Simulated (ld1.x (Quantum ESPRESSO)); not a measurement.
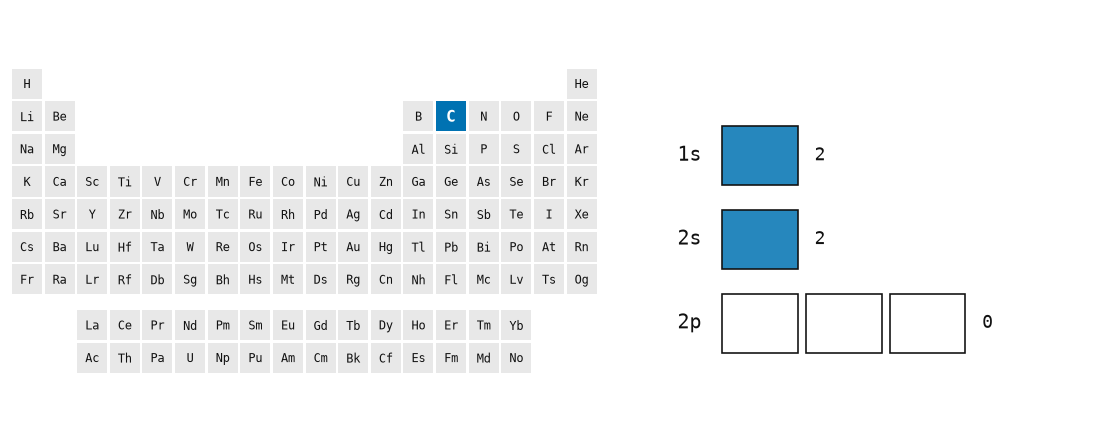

Left, the place of carbon in the periodic table; right, the valence shells of the reference configuration: a box for each of the 2l + 1 orbitals, shaded by the share of the shell that is filled, with the electron count at the right.

# Run report: C, pseudopotential generation (part 1 of 2)

Carbon (C, Z = 6), core none, reference valence 1s2 2s2 2p0 (an ion of charge +2), valence charge 6. Computed at this level: RRKJ potential, LDA (PZ), non-relativistic, made with ld1.x (Quantum ESPRESSO) 7.5.

**Input file**
```
 &input
   title='C', zed=6., rel=0, dft='PZ', iswitch=3,
   config='[He] 2s2 2p0 3d-2',
   nld=3, rlderiv=1.70, eminld=-24.0, emaxld=5.0, deld=0.1
 /
 &inputp
   pseudotype=2, tm=.false., rho0=0.001, lloc=0,
   nlcc=.false.,
   file_pseudopw='C.UPF', file_wfcaegen='ae.wfc', file_wfcncgen='nc.wfc', file_beta='beta', file_chi='chi'
 /
3
2P  2  1   0.00   0.00  1.56  1.56  0.0
3D  3  2  -2.00   0.10  1.00  1.00  0.0
1S  1  0   2.00   0.00  0.30  0.30  0.0
 &test
   configts(1)='1s2 2s2 2p0'
 /
```

**Input of the test run**
```
 &input
   title='C', zed=6., rel=0, dft='PZ', iswitch=2,
   config='[He] 2s2 2p0 3d-2'
 /
 &test
   file_pseudo='C.UPF', nconf=10,
   configts(1)='1s2 2s2 2p0',
   configts(2)='1s2 2s2 2p2',
   configts(3)='1s2 2s2 2p1',
   configts(4)='1s2 2s1 2p0',
   configts(5)='1s2 2s0 2p0',
   configts(6)='1s2 2s0 2p4',
   configts(7)='1s2 2s1 2p3',
   configts(8)='1s2 2s2 2p2.3',
   configts(9)='1s2 2s2 2p2', lsdts(9)=1,
   configts(10)='1s2 2s2 2p1', lsdts(10)=1
 /
```

Launched with:
```bash
ld1.x < C.in > C.out
```

**Log**
```
     Program LD1 v.7.5
     --------------------------- All-electron run ----------------------------

     C

     atomic number is  6.00
     dft =PZ   lsd =0 sic =0 latt =0  beta=0.20 tr2=1.0E-14
     Exchange-correlation= PZ
                           (   1   1   0   0   0   0   0)
     mesh =1073 r(mesh) = 100.30751 a.u. xmin = -7.00 dx = 0.01250
     1 Ry =  13.60569312 eV

     n l     nl                  e(Ry)          e(Ha)          e(eV)
     1 0     1S 1( 2.00)       -22.4792       -11.2396      -305.8444
     2 0     2S 1( 2.00)        -2.9513        -1.4756       -40.1543
     2 1     2P 1( 0.00)        -2.3409        -1.1704       -31.8492

     final scf error:  4.5E-16 reached in  16 iterations

     Etot =     -72.257381 Ry,     -36.128691 Ha,    -983.111752 eV

     Ekin =      71.899826 Ry,      35.949913 Ha,     978.246969 eV
     Encl =    -160.095363 Ry,     -80.047682 Ha,   -2178.208384 eV
     Eh   =      23.946931 Ry,      11.973466 Ha,     325.814595 eV
     Exc  =      -8.008775 Ry,      -4.004387 Ha,    -108.964932 eV

     normalization and overlap integrals

     s(1S/1S) =  1.000000  <r> =   0.2721  <r2> =    0.1003  r(max) =   0.1752
     s(2S/2S) =  1.000000  <r> =   1.3672  <r2> =    2.2040  r(max) =   1.1283
     s(2P/2P) =  1.000000  <r> =   1.3163  <r2> =    2.1275  r(max) =   1.0083

     ------------------------ End of All-electron run ------------------------

     --------------------- Generating NC pseudopotential ---------------------

      Generating local pot.: lloc=0, matching radius rcloc =   0.3000

      Wfc   2P  rcut= 1.542  Estimated cut-off energy=       74.50 Ry
      This function has    0 nodes for 0 < r <    1.542

      Wfc   3D  rcut= 1.008  Estimated cut-off energy=      218.83 Ry
      This function has    0 nodes for 0 < r <    1.008

     ------------------- End of pseudopotential generation -------------------

     --------------------------- All-electron run ----------------------------

     C

     atomic number is  6.00
     dft =PZ   lsd =0 sic =0 latt =0  beta=0.20 tr2=1.0E-14
     Exchange-correlation= PZ
                           (   1   1   0   0   0   0   0)
     mesh =1073 r(mesh) = 100.30751 a.u. xmin = -7.00 dx = 0.01250
     1 Ry =  13.60569312 eV

     n l     nl                  e(Ry)          e(Ha)          e(eV)
     1 0     1S 1( 2.00)       -22.4792       -11.2396      -305.8444
     2 0     2S 1( 2.00)        -2.9513        -1.4756       -40.1543
     2 1     2P 1( 0.00)        -2.3409        -1.1704       -31.8492

     final scf error:  4.5E-16 reached in  16 iterations

     Etot =     -72.257381 Ry,     -36.128691 Ha,    -983.111752 eV

     Ekin =      71.899826 Ry,      35.949913 Ha,     978.246969 eV
     Encl =    -160.095363 Ry,     -80.047682 Ha,   -2178.208384 eV
     Eh   =      23.946931 Ry,      11.973466 Ha,     325.814595 eV
     Exc  =      -8.008775 Ry,      -4.004387 Ha,    -108.964932 eV

     normalization and overlap integrals

     s(1S/1S) =  1.000000  <r> =   0.2721  <r2> =    0.1003  r(max) =   0.1752
     s(2S/2S) =  1.000000  <r> =   1.3672  <r2> =    2.2040  r(max) =   1.1283
     s(2P/2P) =  1.000000  <r> =   1.3163  <r2> =    2.1275  r(max) =   1.0083

     ------------------------ End of All-electron run ------------------------

     Computing logarithmic derivative in   1.69386
     Computing logarithmic derivative in   1.69386
     Computing the partial wave expansion
       no projector for channel:   0
     R is outside the sphere for l=    1 j= 0.00
     R is outside the sphere for l=    2 j= 0.00

     ---------------------- Testing the pseudopotential ----------------------

     C

     atomic number is  6.00   valence charge is  6.00
     dft =PZ   lsd =0 sic =0 latt =0  beta=0.20 tr2=1.0E-14
     mesh =1073 r(mesh) = 100.30751 xmin = -7.00 dx = 0.01250

     n l     nl             e AE (Ry)        e PS (Ry)    De AE-PS (Ry)
     1 0     1S   1( 2.00)      -22.47915      -22.47915       -0.00000
     2 0     2S   1( 2.00)       -2.95128       -2.94383       -0.00745  !
     2 1     2P   1( 0.00)       -2.34087       -2.34087        0.00000

     eps = 1.7E-15  iter = 16

     Etot =     -72.257381 Ry,     -36.128691 Ha,    -983.111752 eV
     Etotps =   -72.086196 Ry,     -36.043098 Ha,    -980.782660 eV

     Ekin =      67.058609 Ry,      33.529304 Ha,     912.378853 eV
     Encl =    -154.987261 Ry,     -77.493631 Ha,   -2108.709115 eV
     Ehrt =      23.760857 Ry,      11.880429 Ha,     323.282931 eV
     Ecxc =      -7.918401 Ry,      -3.959200 Ha,    -107.735328 eV

     ---------------------- End of pseudopotential test ----------------------
```

**Output of the test run (extracts)**
```
     ---------------------- Testing the pseudopotential ----------------------

     C

     atomic number is  6.00   valence charge is  6.00
     dft =PZ   lsd =0 sic =0 latt =0  beta=0.20 tr2=1.0E-14
     mesh =1073 r(mesh) = 100.30751 xmin = -7.00 dx = 0.01250

     n l     nl             e AE (Ry)        e PS (Ry)    De AE-PS (Ry)
     1 0     1S   1( 2.00)      -22.47915      -22.47915       -0.00000
     2 0     2S   1( 2.00)       -2.95128       -2.94383       -0.00745  !
     2 1     2P   1( 0.00)       -2.34087       -2.34087        0.00000

     eps = 7.5E-15  iter = 11

     Etot =     -72.257381 Ry,     -36.128691 Ha,    -983.111752 eV
     Etotps =   -72.086196 Ry,     -36.043098 Ha,    -980.782663 eV

     Ekin =      67.058608 Ry,      33.529304 Ha,     912.378847 eV
     Encl =    -154.987261 Ry,     -77.493631 Ha,   -2108.709112 eV
     Ehrt =      23.760857 Ry,      11.880429 Ha,     323.282931 eV
     Ecxc =      -7.918401 Ry,      -3.959200 Ha,    -107.735328 eV

     ---------------------- End of pseudopotential test ----------------------

     ---------------------- Testing the pseudopotential ----------------------

     C

     atomic number is  6.00   valence charge is  6.00
     dft =PZ   lsd =0 sic =0 latt =0  beta=0.20 tr2=1.0E-14
     mesh =1073 r(mesh) = 100.30751 xmin = -7.00 dx = 0.01250

     n l     nl             e AE (Ry)        e PS (Ry)    De AE-PS (Ry)
     1 0     1S   1( 2.00)      -19.89571      -19.94586        0.05015  !
     2 0     2S   1( 2.00)       -1.00195       -0.99502       -0.00693  !
     2 1     2P   1( 2.00)       -0.39860       -0.40103        0.00244

     eps = 2.9E-15  iter = 20

     Etot =     -74.848524 Ry,     -37.424262 Ha,   -1018.366055 eV
     Etotps =   -74.685959 Ry,     -37.342980 Ha,   -1016.154241 eV
     dEtot_ae =      -2.591143 Ry
     dEtot_ps =      -2.599763 Ry,   Delta E=       0.008620 Ry

     Ekin =      69.451716 Ry,      34.725858 Ha,     944.938730 eV
     Encl =    -169.579047 Ry,     -84.789523 Ha,   -2307.240467 eV
     Ehrt =      34.957938 Ry,      17.478969 Ha,     475.626981 eV
     Ecxc =      -9.339204 Ry,      -4.669602 Ha,    -127.066338 eV
     Epseu=      -0.177363 Ry,      -0.088682 Ha,      -2.413147 eV

     ---------------------- End of pseudopotential test ----------------------

     ---------------------- Testing the pseudopotential ----------------------

     C

     atomic number is  6.00   valence charge is  6.00
     dft =PZ   lsd =0 sic =0 latt =0  beta=0.20 tr2=1.0E-14
     mesh =1073 r(mesh) = 100.30751 xmin = -7.00 dx = 0.01250

     n l     nl             e AE (Ry)        e PS (Ry)    De AE-PS (Ry)
     1 0     1S   1( 2.00)      -20.99951      -21.03767        0.03816  !
     2 0     2S   1( 2.00)       -1.88106       -1.87661       -0.00445
     2 1     2P   1( 1.00)       -1.25871       -1.26458        0.00586  !

     eps = 2.0E-16  iter = 12

     Etot =     -74.040663 Ry,     -37.020332 Ha,   -1007.374544 eV
     Etotps =   -73.873637 Ry,     -36.936819 Ha,   -1005.102035 eV
     dEtot_ae =      -1.783282 Ry
     dEtot_ps =      -1.787441 Ry,   Delta E=       0.004159 Ry

     Ekin =      68.702749 Ry,      34.351374 Ha,     934.748515 eV
     Encl =    -163.307134 Ry,     -81.653567 Ha,   -2221.906754 eV
     Ehrt =      29.540870 Ry,      14.770435 Ha,     401.924006 eV
     Ecxc =      -8.699669 Ry,      -4.349834 Ha,    -118.365026 eV
     Epseu=      -0.110452 Ry,      -0.055226 Ha,      -1.502777 eV

     ---------------------- End of pseudopotential test ----------------------

     ---------------------- Testing the pseudopotential ----------------------

     C

     atomic number is  6.00   valence charge is  6.00
     dft =PZ   lsd =0 sic =0 latt =0  beta=0.20 tr2=1.0E-14
     mesh =1073 r(mesh) = 100.30751 xmin = -7.00 dx = 0.01250

     n l     nl             e AE (Ry)        e PS (Ry)    De AE-PS (Ry)
     1 0     1S   1( 2.00)      -24.17947      -24.17123       -0.00824  !
     2 0     2S   1( 1.00)       -4.10449       -4.09367       -0.01082  !
     2 1     2P   1( 0.00)       -3.53359       -3.52408       -0.00951  !

     eps = 8.3E-15  iter =  7

     Etot =     -68.733239 Ry,     -34.366620 Ha,    -935.163361 eV
     Etotps =   -68.571116 Ry,     -34.285558 Ha,    -932.957564 eV
     dEtot_ae =       3.524142 Ry
     dEtot_ps =       3.515080 Ry,   Delta E=       0.009062 Ry

     Ekin =      63.749471 Ry,      31.874735 Ha,     867.355734 eV
     Encl =    -143.668734 Ry,     -71.834367 Ha,   -1954.712712 eV
     Ehrt =      18.382316 Ry,       9.191158 Ha,     250.104153 eV
     Ecxc =      -7.034169 Ry,      -3.517084 Ha,     -95.704740 eV

     ---------------------- End of pseudopotential test ----------------------

     ---------------------- Testing the pseudopotential ----------------------

     C

     atomic number is  6.00   valence charge is  6.00
     dft =PZ   lsd =0 sic =0 latt =0  beta=0.20 tr2=1.0E-14
     mesh =1073 r(mesh) = 100.30751 xmin = -7.00 dx = 0.01250

     n l     nl             e AE (Ry)        e PS (Ry)    De AE-PS (Ry)
     1 0     1S   1( 2.00)      -26.06614      -26.04681       -0.01933  !
     2 0     2S   1( 0.00)       -5.03066       -5.01480       -0.01586  !
     2 1     2P   1( 0.00)       -4.56960       -4.58373        0.01413  !

     eps = 2.7E-15  iter = 12

     Etot =     -64.075854 Ry,     -32.037927 Ha,    -871.796401 eV
     Etotps =   -63.926681 Ry,     -31.963341 Ha,    -869.766808 eV
     dEtot_ae =       8.181527 Ry
     dEtot_ps =       8.159515 Ry,   Delta E=       0.022013 Ry

     Ekin =      59.357211 Ry,      29.678606 Ha,     807.595998 eV
     Encl =    -130.856193 Ry,     -65.428096 Ha,   -1780.389202 eV
     Ehrt =      13.845138 Ry,       6.922569 Ha,     188.372694 eV
     Ecxc =      -6.272837 Ry,      -3.136419 Ha,     -85.346298 eV

     ---------------------- End of pseudopotential test ----------------------

     ---------------------- Testing the pseudopotential ----------------------

     C

     atomic number is  6.00   valence charge is  6.00
     dft =PZ   lsd =0 sic =0 latt =0  beta=0.20 tr2=1.0E-14
     mesh =1073 r(mesh) = 100.30751 xmin = -7.00 dx = 0.01250

     n l     nl             e AE (Ry)        e PS (Ry)    De AE-PS (Ry)
     1 0     1S   1( 2.00)      -20.01241      -20.10593        0.09351  !
     2 0     2S   1( 0.00)       -1.06300       -1.05334       -0.00966  !
     2 1     2P   1( 4.00)       -0.45467       -0.45456       -0.00011

     eps = 7.0E-15  iter = 16

     Etot =     -73.636737 Ry,     -36.818369 Ha,   -1001.878851 eV
     Etotps =   -73.493088 Ry,     -36.746544 Ha,    -999.924402 eV
     dEtot_ae =      -1.379356 Ry
     dEtot_ps =      -1.406892 Ry,   Delta E=       0.027536 Ry

     Ekin =      68.309443 Ry,      34.154722 Ha,     929.397321 eV
     Encl =    -166.664780 Ry,     -83.332390 Ha,   -2267.589848 eV
     Ehrt =      34.355482 Ry,      17.177741 Ha,     467.430141 eV
     Ecxc =      -9.142397 Ry,      -4.571198 Ha,    -124.388646 eV
     Epseu=      -0.350836 Ry,      -0.175418 Ha,      -4.773370 eV

     ---------------------- End of pseudopotential test ----------------------

     ---------------------- Testing the pseudopotential ----------------------

     C

     atomic number is  6.00   valence charge is  6.00
     dft =PZ   lsd =0 sic =0 latt =0  beta=0.20 tr2=1.0E-14
     mesh =1073 r(mesh) = 100.30751 xmin = -7.00 dx = 0.01250

     n l     nl             e AE (Ry)        e PS (Ry)    De AE-PS (Ry)
     1 0     1S   1( 2.00)      -19.95682      -20.02855        0.07173  !
     2 0     2S   1( 1.00)       -1.03416       -1.02578       -0.00838  !
     2 1     2P   1( 3.00)       -0.42824       -0.42932        0.00108

     eps = 3.7E-16  iter = 14

     Etot =     -74.243874 Ry,     -37.121937 Ha,   -1010.139359 eV
     Etotps =   -74.090719 Ry,     -37.045360 Ha,   -1008.055589 eV
     dEtot_ae =      -1.986492 Ry
     dEtot_ps =      -2.004523 Ry,   Delta E=       0.018031 Ry

     Ekin =      68.882918 Ry,      34.441459 Ha,     937.199848 eV
     Encl =    -168.114427 Ry,     -84.057213 Ha,   -2287.313303 eV
     Ehrt =      34.642937 Ry,      17.321469 Ha,     471.341175 eV
     Ecxc =      -9.237286 Ry,      -4.618643 Ha,    -125.679674 eV
     Epseu=      -0.264862 Ry,      -0.132431 Ha,      -3.603634 eV

     ---------------------- End of pseudopotential test ----------------------
```

(Continued in part 2.) Outcome of the run: generated; 1s isn't converged at 400 Ry in the Bessel test.

Cost: the calculation behind this took 1 s on one thread (processor not recorded).
